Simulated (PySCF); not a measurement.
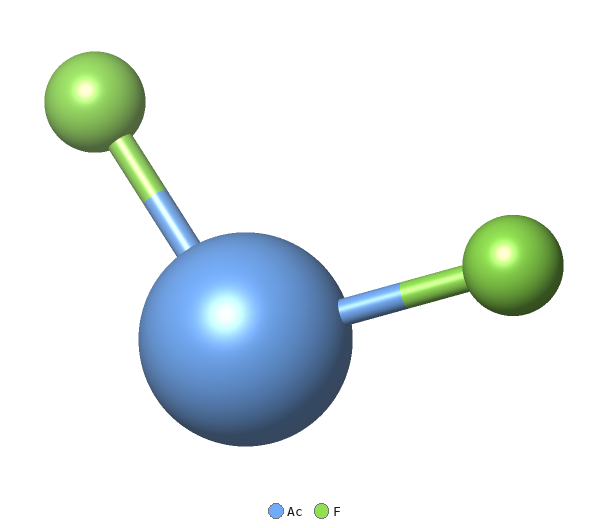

State: charge +1, singlet. Computed geometry: PBE/RSC97/def2-SVP with core potentials optimisation. Level of theory: RKS-based PBE, Ac Stuttgart RSC 1997 with ECP60, F def2-SVP; scalar-relativistic core potentials; density fitting (PySCF 2.14.0).

What is the HOMO–LUMO gap?

5.52 eV.

What is the ideal-gas entropy at 298 K (rigid rotor, harmonic)?

296.6 J/(mol K).

Give the harmonic zero-point energy at this level.

7.7 kJ/mol.

Give the mean static polarisability at this level.

27.3 bohr³.

The search tried a few shapes and spins; others may lie lower.

Run time: the PySCF run behind this (3 atoms in its input) took 38 s of wall time on 4 threads (processor not recorded).
